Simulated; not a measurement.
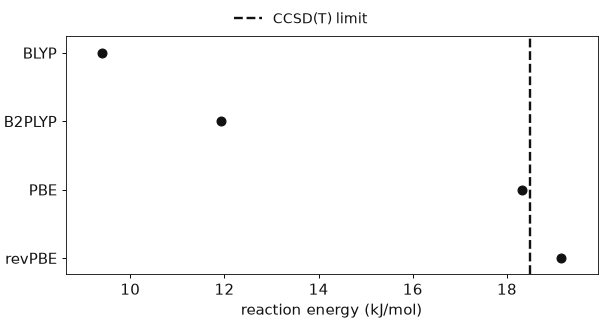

Electronic reaction energy of CH₆ClFSi₂ (C[SiH](F)[SiH2]Cl) + H₂O (O) → CH₇FOSi₂ (C[SiH](F)[SiH2]O) + HCl (Cl) (SMILES in brackets) at several levels (functionals in def2-TZVPP unless a basis is named), isolated molecules at PBE0-D4 triple-zeta geometries, minima by their frequencies, no zero-point or thermal terms. The line is frozen-core CCSD(T) at the basis limit (MP2 extrapolated from triple and quadruple zeta, plus CCSD(T) less MP2 in a smaller set). B2PLYP holds a correlation term that converges slowly with the basis, so part of the distance to the limit is basis error. No dispersion term is added to B2PLYP. The limit lies 5.8 kJ/mol from CCSD(T)/def2-TZVPP, so the line itself is uncertain by a part of that.

Question: What do zero-point energy and temperature add?

Answer: Zero-point change −6.1 kJ/mol; at 298.15 K and 1 bar the CCSD(T) limit plus thermal terms gives an enthalpy of reaction of 12.0 and a free energy of 12.9 kJ/mol (harmonic PBE0-D4 modes, ideal gas).

Question: What range do the values span, the line included?

Answer: From 9.4 kJ/mol (BLYP) to 19.1 kJ/mol (revPBE).

Known limits of this run: one conformer of each flexible molecule.
